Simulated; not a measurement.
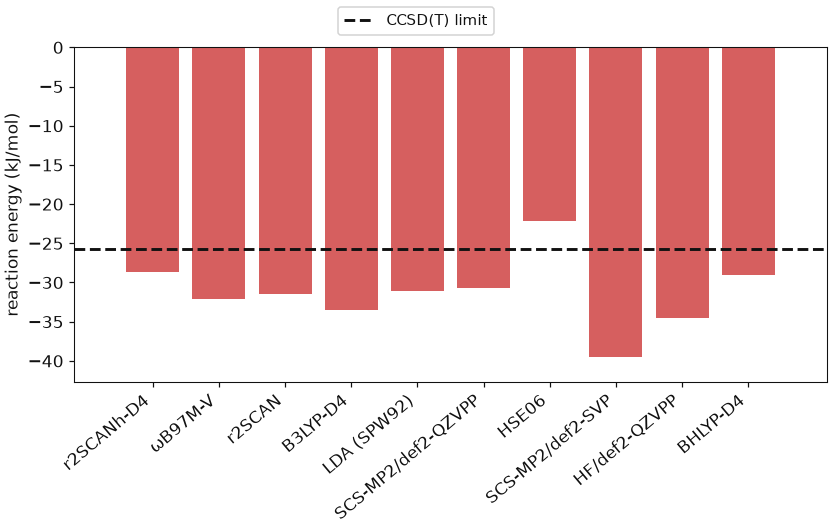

Electronic reaction energy of GaB₂SiH₅ ([GaH2][B]1B[SiH2]1) + CH₄O (CO) → CH₅GaO (C[O][GaH2]) + B₂SiH₄ (B1B[SiH2]1) (SMILES in brackets) at several levels (functionals in def2-TZVPP unless a basis is named), isolated molecules at PBE0-D4 triple-zeta geometries, minima by their frequencies, no zero-point or thermal terms. The line is frozen-core CCSD(T) at the basis limit (MP2 extrapolated from triple and quadruple zeta, plus CCSD(T) less MP2 in a smaller set). No dispersion term is added to r2SCAN and HSE06. The distance of SCS-MP2/def2-QZVPP and SCS-MP2/def2-SVP to the limit includes basis error.

Which level comes closest to the line (CCSD(T) limit), and which misses most?

Answer. Closest r2SCANh-D4 (−28.7 kJ/mol), against −25.8 kJ/mol; farthest SCS-MP2/def2-SVP (−39.5 kJ/mol).

What do zero-point energy and temperature add?

Answer. Zero-point change −7.2 kJ/mol; at 298.15 K and 1 bar the CCSD(T) limit plus thermal terms gives an enthalpy of reaction of −33.9 and a free energy of −31.5 kJ/mol (harmonic PBE0-D4 modes, ideal gas).

Known limits of this run: no scalar relativity up to krypton; outer-core shells are correlated without core-valence functions, which makes the correlated values less sure.
